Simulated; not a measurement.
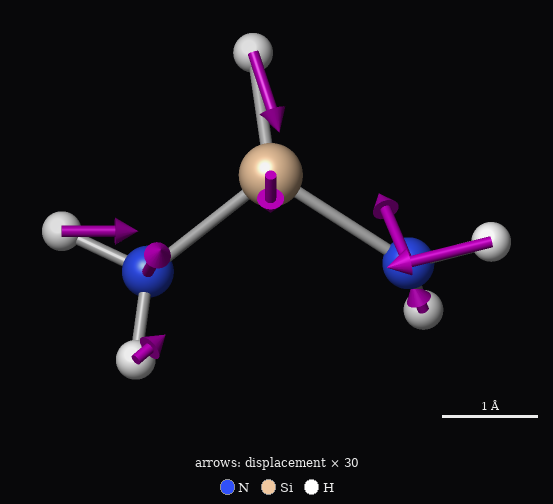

This is a relaxation of SiN₂H₅ (multiplicity 2). The starting structure is drawn; purple arrows show the displacements, magnified 30 times. The two geometries are superimposed by the best rigid fit.

The picture is a ball-and-stick view, seen face on.

The start comes from PBE-D4/def2-SVP.

Method: UKS PBE0-D4/def2-TZVP.

The input:
```yaml
crystal:
  periodic: [false, false, false]
  atoms:
    - {symbol: N, position_ang: [-1.031687, 0.612422, -0.801479]}
    - {symbol: Si, position_ang: [0.542268, 0.593889, -0.058744]}
    - {symbol: N, position_ang: [0.773300, -1.067082, 0.447724]}
    - {symbol: H, position_ang: [-1.828057, 0.137974, -0.364787]}
    - {symbol: H, position_ang: [-1.323504, 1.376180, -1.411550]}
    - {symbol: H, position_ang: [0.731044, 1.370438, 1.245608]}
    - {symbol: H, position_ang: [0.738777, -1.805775, -0.260448]}
    - {symbol: H, position_ang: [1.489858, -1.275246, 1.147976]}
basis:
  gaussian: {orbitals: def2-TZVP}
magnetization: {spin_polarized: true, initial_magnetization: 1}
hamiltonian: {xc: pbe0, dispersion: d4}
relax: {f_tol: 0.005, max_steps: 150}
```

Q: Describe the change and its energy.

A: After 5 accepted moves (7 points after the start) the energy has fallen by 0.049 eV. The largest force component goes from 0.55 to 0.0048 eV/Å. The line search rejected the trial steps at points 3, 5 of the run, counted from 0. The atom that moves furthest after the best rigid fit is H5 (0.038 Å). Largest moves by element: H 0.038 Å, N 0.035 Å, Si 0.022 Å. Some distances before and after: Si2–N3 1.752 → 1.720 Å, N1–Si2 1.740 → 1.713 Å, Si2–H6 1.530 → 1.504 Å, N1–H4 1.025 → 1.008 Å. The run took of the order of 29 core-seconds on a shared host.
